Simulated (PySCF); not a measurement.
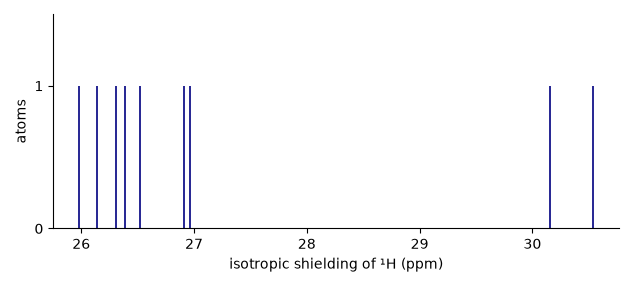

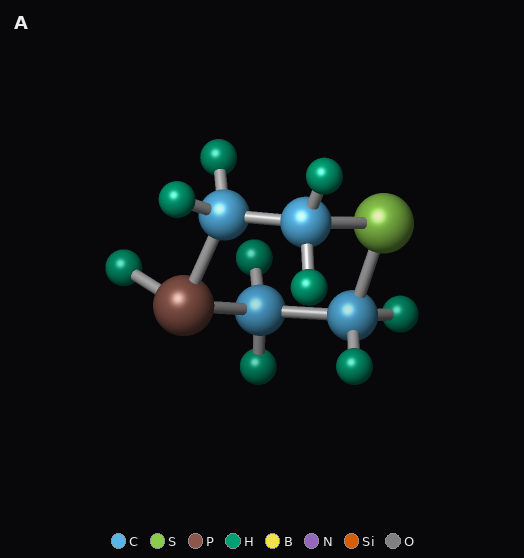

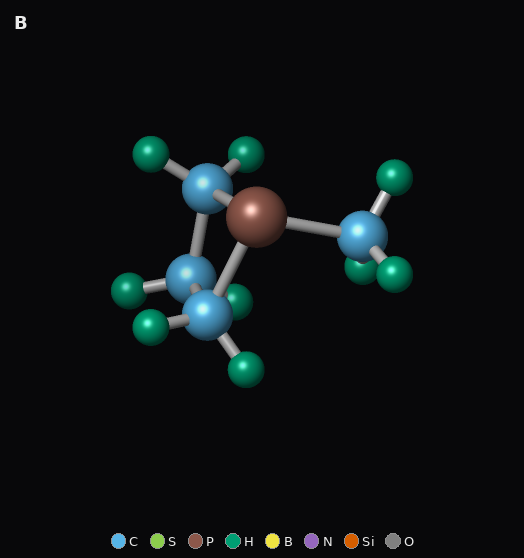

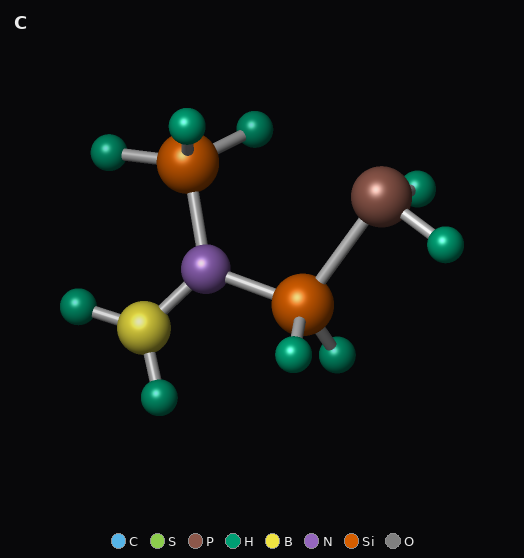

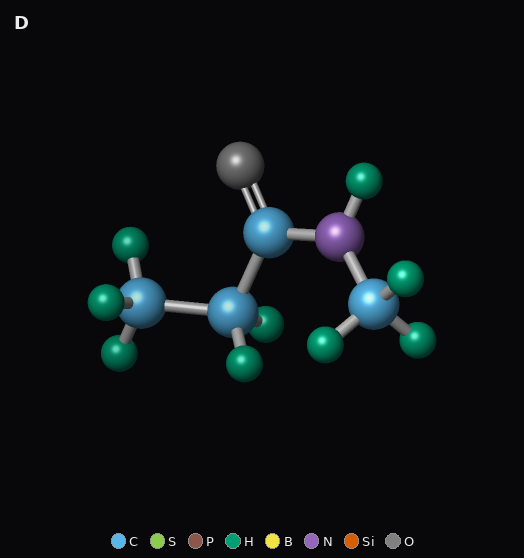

The sticks are computed shieldings of one of the molecules, for one fixed geometry (GFN2-xTB) with near-equal lines merged to their mean. Low shielding means a high chemical shift. Method: GIAO PBE0/pcSseg-1 NMR shielding, non-relativistic, gas phase (PySCF 2.14.0).

Which molecule gives this pattern?

Answer. C, `BN([SiH3])[SiH2]P`. Its 9 H atoms give lines at 25.98, 26.14, 26.30, 26.39, 26.52, 26.91, 26.96, 30.15, 30.54 ppm.

The geometry is semi-empirical. Around B, P, Si such bond lengths and angles can be off by a tenth of an ångström or more and by several degrees, and values that hang on the shape move with them.

Time and hardware: 4 timed runs behind this (PBE0/pcSseg-1 NMR shielding; inputs of 14 to 15 atoms) took 13 to 29 s of wall time each, on one thread of Arm Neoverse V2 or Intel Xeon Platinum 8488C. The hosts were shared, so the times are rough.
